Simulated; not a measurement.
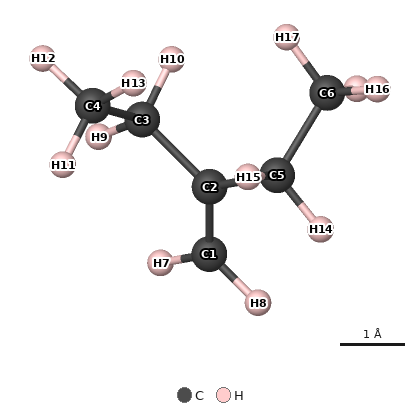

*The structure as given in the input (ball-and-stick view, seen at a tilt; atoms are numbered from 1 in the order of the input).*

Bond lengths as drawn: C–C 1.33 to 1.52 Å and C–H 1.08 to 1.10 Å.

C₆H₁₂: geometry relaxation (part 1 of 2)

C₆H₁₂ (2-ethyl-1-butene), SMILES C=C(CC)CC, computed with HF/3-21G, RHF.

The geometry comes from this level: PBE0-D4/def2-TZVP. Figures and captions count atoms from 1; the log counts them from 0 in places.

What the program printed:
```
The last accepted step is kept in runs//last_step.txt (removed where the run ends without a failure and the disk answers)
Functional definition: HF
  name "HF"
  exchange = exact_x
  correlation = 0
1093 factors; integrals over basis functions are off by at most 5.0e-4 eV
mean field evaluation 1: about -6334.3431 eV, gradient 2.8e1 eV
mean field evaluation 2: about -6334.7275 eV, gradient 2.8e1 eV
mean field evaluation 4: about -6337.0037 eV, gradient 2.4e0 eV
mean field evaluation 8: about -6337.0193 eV, gradient 2.6e-4 eV
mean field -6337.01928778 eV, -232.8811634399 hartree, gradient 2.1e-5 eV, S^2 0.000000; 0 other end points of the search recorded, 0 dependent functions left out
the calculation of the forces begins
reference -6337.01928778 eV, -232.8811634399 hartree; 24, 24 occupied and 54, 54 virtual orbitals, 1093 factors
relax step   1: F+E_penalty+E_count = -6337.01928778 eV  Δ(F+E_penalty+E_count) = +0.000e0 eV  max|allowed force component| = 9.561e-1 eV/Å  Δτ_max = 0.0000 Å  (32 SCF iters, accepted)
these checks for a lower state are left out or cut short: starts, cluster_reference, orbital_swaps, neighbouring_geometries, increment
1093 factors; integrals over basis functions are off by at most 5.1e-4 eV
mean field evaluation 16: about -6337.0595 eV, gradient 4.4e-3 eV
mean field -6337.05949329 eV, -232.8826409653 hartree, gradient 6.2e-5 eV, S^2 0.000000; 0 other end points of the search recorded, 0 dependent functions left out
[... from here on the field's lines of each further geometry are left out, up to the last ...]
relax step   2: F+E_penalty+E_count = -6337.05949329 eV  Δ(F+E_penalty+E_count) = -4.021e-2 eV  max|allowed force component| = 3.315e-1 eV/Å  Δτ_max = 0.0328 Å  (32 SCF iters, accepted)
relax step   3: F+E_penalty+E_count = -6337.06537969 eV  Δ(F+E_penalty+E_count) = -5.886e-3 eV  max|allowed force component| = 5.590e-2 eV/Å  Δτ_max = 0.0418 Å  (32 SCF iters, accepted)
relax step   4: F+E_penalty+E_count = -6337.06725781 eV  Δ(F+E_penalty+E_count) = -1.878e-3 eV  max|allowed force component| = 1.195e-1 eV/Å  Δτ_max = 0.0344 Å  (31 SCF iters, accepted)
relax step   5: F+E_penalty+E_count = -6337.06827298 eV  Δ(F+E_penalty+E_count) = -1.015e-3 eV  max|allowed force component| = 4.623e-2 eV/Å  Δτ_max = 0.0100 Å  (32 SCF iters, accepted)
relax step   6: F+E_penalty+E_count = -6337.06939301 eV  Δ(F+E_penalty+E_count) = -1.120e-3 eV  max|allowed force component| = 1.711e-2 eV/Å  Δτ_max = 0.0331 Å  (31 SCF iters, accepted)
relax step   7: F+E_penalty+E_count = -6337.07111803 eV  Δ(F+E_penalty+E_count) = -1.725e-3 eV  max|allowed force component| = 9.395e-2 eV/Å  Δτ_max = 0.0950 Å  (31 SCF iters, accepted)
relax step   8: F+E_penalty+E_count = -6337.07235938 eV  Δ(F+E_penalty+E_count) = -1.241e-3 eV  max|allowed force component| = 8.771e-2 eV/Å  Δτ_max = 0.0401 Å  (32 SCF iters, accepted)
relax step   9: F+E_penalty+E_count = -6337.07425077 eV  Δ(F+E_penalty+E_count) = -1.891e-3 eV  max|allowed force component| = 1.382e-1 eV/Å  Δτ_max = 0.1289 Å  (30 SCF iters, accepted)
relax step  10: F+E_penalty+E_count = -6337.07598460 eV  Δ(F+E_penalty+E_count) = -1.734e-3 eV  max|allowed force component| = 1.156e-1 eV/Å  Δτ_max = 0.0236 Å  (31 SCF iters, accepted)
relax step  11: F+E_penalty+E_count = -6337.07848011 eV  Δ(F+E_penalty+E_count) = -2.496e-3 eV  max|allowed force component| = 1.505e-1 eV/Å  Δτ_max = 0.0653 Å  (30 SCF iters, accepted)
relax step  12: F+E_penalty+E_count = -6337.08089002 eV  Δ(F+E_penalty+E_count) = -2.410e-3 eV  max|allowed force component| = 1.491e-1 eV/Å  Δτ_max = 0.0754 Å  (30 SCF iters, accepted)
relax step  13: F+E_penalty+E_count = -6337.08089417 eV  Δ(F+E_penalty+E_count) = -4.152e-6 eV  max|allowed force component| = 1.996e-1 eV/Å  Δτ_max = 0.1295 Å  (31 SCF iters, accepted)
relax step  14: F+E_penalty+E_count = -6337.08363020 eV  Δ(F+E_penalty+E_count) = -2.736e-3 eV  max|allowed force component| = 7.914e-2 eV/Å  Δτ_max = 0.0390 Å  (32 SCF iters, accepted)
relax step  15: F+E_penalty+E_count = -6337.08474021 eV  Δ(F+E_penalty+E_count) = -1.110e-3 eV  max|allowed force component| = 2.805e-2 eV/Å  Δτ_max = 0.0266 Å  (31 SCF iters, accepted)
relax step  16: F+E_penalty+E_count = -6337.08548727 eV  Δ(F+E_penalty+E_count) = -7.471e-4 eV  max|allowed force component| = 2.452e-2 eV/Å  Δτ_max = 0.0478 Å  (31 SCF iters, accepted)
relax step  17: F+E_penalty+E_count = -6337.08521642 eV  Δ(F+E_penalty+E_count) = +2.708e-4 eV  max|allowed force component| = 6.445e-2 eV/Å  Δτ_max = 0.0758 Å  (30 SCF iters, rejected (line search))
relax step  18: F+E_penalty+E_count = -6337.08553971 eV  Δ(F+E_penalty+E_count) = -5.244e-5 eV  max|allowed force component| = 5.454e-2 eV/Å  Δτ_max = 0.0372 Å  (31 SCF iters, accepted)
relax step  19: F+E_penalty+E_count = -6337.08578128 eV  Δ(F+E_penalty+E_count) = -2.416e-4 eV  max|allowed force component| = 9.825e-3 eV/Å  Δτ_max = 0.0160 Å  (32 SCF iters, accepted)
relax step  20: F+E_penalty+E_count = -6337.08578873 eV  Δ(F+E_penalty+E_count) = -7.442e-6 eV  max|allowed force component| = 6.661e-3 eV/Å  Δτ_max = 0.0044 Å  (33 SCF iters, accepted)
relax step  21: F+E_penalty+E_count = -6337.08580307 eV  Δ(F+E_penalty+E_count) = -1.434e-5 eV  max|allowed force component| = 3.974e-3 eV/Å  Δτ_max = 0.0023 Å  (33 SCF iters, accepted)
relax step  22: F+E_penalty+E_count = -6337.08580390 eV  Δ(F+E_penalty+E_count) = -8.303e-7 eV  max|allowed force component| = 2.355e-3 eV/Å  Δτ_max = 0.0009 Å  (33 SCF iters, accepted)
the calculation of the forces begins
reference -6337.08580434 eV, -232.8836078784 hartree; 24, 24 occupied and 54, 54 virtual orbitals, 1093 factors
relax step  23: F+E_penalty+E_count = -6337.08580434 eV  Δ(F+E_penalty+E_count) = -4.392e-7 eV  max|allowed force component| = 2.177e-4 eV/Å  Δτ_max = 0.0006 Å  (32 SCF iters, accepted)
```

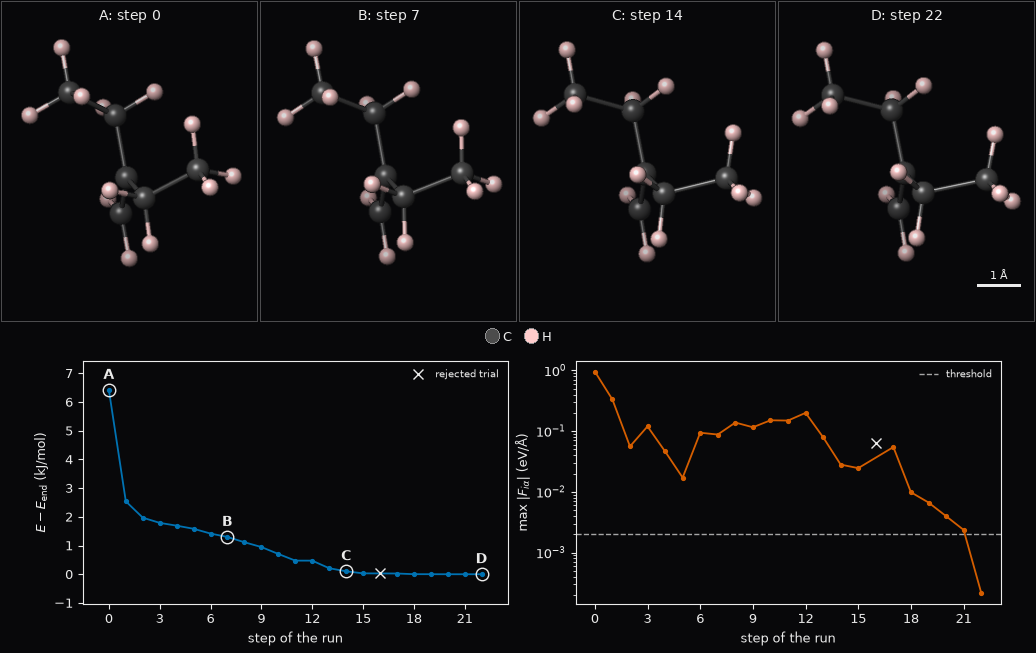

*Frames of the relaxation (ball-and-stick view, seen at a tilt) above the curves, on which the letters mark them (the first geometry is step 0 here and step 1 in the log).*

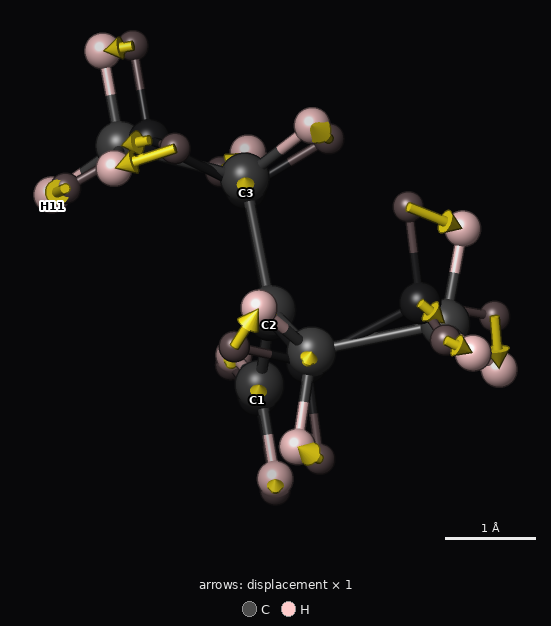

*Start (faint) and end (solid) with the displacements as yellow arrows, at true length (ball-and-stick view, seen at a tilt). The two geometries are laid on each other by the best rigid fit.*

The energy falls by 6.42 kJ/mol in 22 geometry steps. Largest force component: 0.96 eV/Å at the start, 0.00022 eV/Å at the end. The line search rejected the trial step at point 16 (counted from 0) and went back. The largest moves after the best rigid fit, 0.75 Å, are those of H13 and H17. Largest moves by element: H 0.75 Å, C 0.39 Å. Among the contacts that change: C3–C4 1.525 → 1.547 Å, C2–C3 1.503 → 1.518 Å, C3–H10 1.097 → 1.085 Å, C1–C2 1.330 → 1.319 Å. Among the angles that change: C2–C5–C6 113.8° → 111.3°. (Atoms are counted from 1 in the order of the input.)

```
1093 factors; integrals over basis functions are off by at most 5.4e-4 eV
mean field -6337.08580434 eV, -232.8836078784 hartree, gradient 6.1e-5 eV, S^2 0.000000; 1 other end points of the search recorded, 0 dependent functions left out
the calculation of the forces begins
reference -6337.08580434 eV, -232.8836078784 hartree; 24, 24 occupied and 54, 54 virtual orbitals, 1093 factors
Total energy: -6337.08580434 eV, -232.8836078784 hartree
Atom 0 at    -0.900836    -1.478679    -0.912400 Å, force     0.000080    -0.000004    -0.000026 eV/Å
Atom 1 at    -0.293752    -0.482217    -0.297544 Å, force     0.000064     0.000092     0.000035 eV/Å
Atom 2 at     0.824781    -0.721185     0.701011 Å, force     0.000183    -0.000014    -0.000168 eV/Å
Atom 3 at     2.212137    -0.478478     0.060083 Å, force    -0.000049     0.000017     0.000131 eV/Å
Atom 4 at    -0.676009     0.965297    -0.550368 Å, force    -0.000218     0.000024     0.000201 eV/Å
Atom 5 at    -1.581925     1.513012     0.578250 Å, force     0.000105     0.000075    -0.000078 eV/Å
Atom 6 at    -0.654290    -2.504548    -0.709934 Å, force    -0.000019    -0.000089     0.000070 eV/Å
Atom 7 at    -1.669520    -1.309853    -1.643703 Å, force    -0.000084     0.000018    -0.000126 eV/Å
Atom 8 at     0.776868    -1.740568     1.065833 Å, force    -0.000113    -0.000133     0.000004 eV/Å
Atom 9 at     0.706177    -0.063586     1.555702 Å, force    -0.000078     0.000039     0.000214 eV/Å
Atom 10 at     2.358426    -1.155401    -0.772786 Å, force     0.000079    -0.000176    -0.000132 eV/Å
Atom 11 at     3.002141    -0.644715     0.784483 Å, force     0.000047     0.000111     0.000077 eV/Å
Atom 12 at     2.300026     0.537281    -0.306694 Å, force     0.000018     0.000099    -0.000120 eV/Å
Atom 13 at    -1.200701     1.044631    -1.495323 Å, force    -0.000040    -0.000102    -0.000124 eV/Å
Atom 14 at     0.216488     1.578036    -0.621084 Å, force     0.000150     0.000059    -0.000142 eV/Å
Atom 15 at    -1.841912     2.549219     0.390689 Å, force     0.000079     0.000097     0.000053 eV/Å
Atom 16 at    -1.083636     1.459561     1.538911 Å, force     0.000009    -0.000060     0.000146 eV/Å
Atom 17 at    -2.494462     0.932181     0.634884 Å, force    -0.000212    -0.000053    -0.000015 eV/Å
Dipole moment:     0.041852     0.068695     0.042388 e Å
```

Trajectory as extended XYZ (Å, eV, eV/Å), 12 of the 23 frames kept, from step=1 to step=23:
```
18
Properties=species:S:1:pos:R:3:forces:R:3 step=1 energy=-6337.01929
C    -0.9855   -1.6172   -0.9977    0.1287   0.2148   0.1339
C    -0.3731   -0.6126   -0.3781   -0.5038  -0.8272  -0.5097
C     0.7115   -0.8656    0.6307   -0.2389  -0.5062   0.8777
C     2.0403   -0.2036    0.2841    0.7665   0.3797  -0.2866
C    -0.7409    0.8165   -0.6612    0.1632   0.3797  -0.9561
C    -1.1958    1.5900    0.5713   -0.3008   0.3850   0.7584
H    -0.7210   -2.6507   -0.7997   -0.1413   0.3857  -0.1232
H    -1.7724   -1.4399   -1.7233    0.2983  -0.1309   0.2789
H     0.8530   -1.9448    0.7312    0.0240   0.3183  -0.0382
H     0.3821   -0.5067    1.6131    0.1059  -0.1084  -0.3023
H     2.3963   -0.5322   -0.6954   -0.1185   0.0585   0.2655
H     2.8031   -0.4576    1.0232   -0.1980   0.0460  -0.1762
H     1.9571    0.8855    0.2602    0.0001  -0.3119   0.0317
H    -1.5294    0.8330   -1.4181    0.1911   0.0354   0.2563
H     0.1205    1.3303   -1.1044   -0.2666  -0.1543   0.1395
H    -1.4942    2.6055    0.3020    0.0705  -0.2557   0.0469
H    -0.4012    1.6688    1.3169   -0.2035  -0.0210  -0.2373
H    -2.0505    1.1013    1.0453    0.2230   0.1127  -0.1592
18
Properties=species:S:1:pos:R:3:forces:R:3 step=3 energy=-6337.06538
C    -0.9782   -1.6068   -0.9926   -0.0168  -0.0041   0.0318
C    -0.3712   -0.6102   -0.3771    0.0293   0.0437   0.0241
C     0.7186   -0.8630    0.6519   -0.0538   0.0097   0.0343
C     2.0718   -0.2242    0.2630   -0.0124  -0.0192  -0.0271
C    -0.7337    0.8369   -0.6686    0.0559  -0.0099  -0.0392
C    -1.2373    1.5938    0.5821   -0.0176  -0.0330  -0.0027
H    -0.7492   -2.6325   -0.7724    0.0535  -0.0107  -0.0544
H    -1.7339   -1.4379   -1.7360   -0.0516   0.0001   0.0205
H     0.8518   -1.9319    0.7654    0.0089  -0.0197   0.0024
H     0.4062   -0.4768    1.6164    0.0111   0.0187   0.0165
H     2.3884   -0.5797   -0.7103    0.0010  -0.0043  -0.0142
H     2.8346   -0.4859    0.9873    0.0032  -0.0122   0.0158
H     2.0034    0.8559    0.2282   -0.0090   0.0155  -0.0002
H    -1.5047    0.8584   -1.4292   -0.0175   0.0052  -0.0116
H     0.1290    1.3543   -1.0749    0.0129   0.0230   0.0081
H    -1.5479    2.5977    0.3161   -0.0035   0.0110  -0.0168
H    -0.4623    1.6741    1.3340    0.0157  -0.0042   0.0070
H    -2.0852    1.0778    1.0166   -0.0095  -0.0095   0.0055
18
Properties=species:S:1:pos:R:3:forces:R:3 step=5 energy=-6337.06827
C    -0.9751   -1.6005   -0.9878   -0.0040  -0.0134   0.0039
C    -0.3677   -0.6037   -0.3727    0.0164   0.0296   0.0177
C     0.7211   -0.8571    0.6574    0.0119   0.0170  -0.0462
C     2.0797   -0.2370    0.2541   -0.0268  -0.0216   0.0065
C    -0.7292    0.8433   -0.6661   -0.0140  -0.0214   0.0419
C    -1.2545    1.5917    0.5817    0.0037  -0.0180  -0.0301
H    -0.7270   -2.6262   -0.7873   -0.0050   0.0026   0.0029
H    -1.7463   -1.4324   -1.7160    0.0037   0.0016  -0.0105
H     0.8449   -1.9263    0.7814   -0.0044  -0.0070   0.0106
H     0.4172   -0.4556    1.6183    0.0012   0.0074   0.0067
H     2.3858   -0.6053   -0.7179    0.0030  -0.0014  -0.0062
H     2.8431   -0.5011    0.9774    0.0075  -0.0007   0.0026
H     2.0213    0.8435    0.2102    0.0045   0.0081  -0.0026
H    -1.4907    0.8655   -1.4366    0.0023   0.0033  -0.0128
H     0.1377    1.3659   -1.0564    0.0072   0.0071   0.0016
H    -1.5674    2.5949    0.3146   -0.0036   0.0067   0.0009
H    -0.4886    1.6728    1.3431    0.0019   0.0025   0.0092
H    -2.1045    1.0678    1.0025   -0.0055  -0.0025   0.0040
18
Properties=species:S:1:pos:R:3:forces:R:3 step=7 energy=-6337.07112
C    -0.9583   -1.5753   -0.9737   -0.0418   0.0125   0.0231
C    -0.3514   -0.5781   -0.3576   -0.0313  -0.0534  -0.0351
C     0.7403   -0.8321    0.6656    0.0263  -0.0277   0.0939
C     2.1173   -0.2882    0.2135   -0.0048   0.0339  -0.0380
C    -0.7191    0.8660   -0.6452    0.0118   0.0829  -0.0676
C    -1.3292    1.5813    0.5846    0.0111  -0.0297   0.0442
H    -0.7225   -2.6013   -0.7616    0.0317  -0.0031  -0.0231
H    -1.7237   -1.4071   -1.7088    0.0093   0.0026   0.0159
H     0.8230   -1.9014    0.8350   -0.0080   0.0759  -0.0018
H     0.4695   -0.3761    1.6146    0.0373  -0.0302  -0.0607
H     2.3889   -0.7080   -0.7501   -0.0233   0.0254   0.0626
H     2.8833   -0.5567    0.9335   -0.0157   0.0047  -0.0134
H     2.1052    0.7936    0.1275    0.0002  -0.0764  -0.0036
H    -1.4374    0.8917   -1.4590    0.0573   0.0043   0.0510
H     0.1612    1.4115   -0.9759   -0.0700  -0.0197   0.0281
H    -1.6488    2.5833    0.3177    0.0070  -0.0207   0.0028
H    -0.6071    1.6655    1.3904   -0.0551  -0.0133  -0.0515
H    -2.1911    1.0314    0.9496    0.0579   0.0318  -0.0269
```

Time and hardware: the run behind this (18 atoms in its input) needed 59 s on one thread of Arm Neoverse N1. Launch command: `dft run job.yaml --threads 1 --pin off --max-ram 3480MiB --events-out events.jsonl --progress --plain --runs-dir runs`. The host was shared, so the time is rough. The program was a development build.
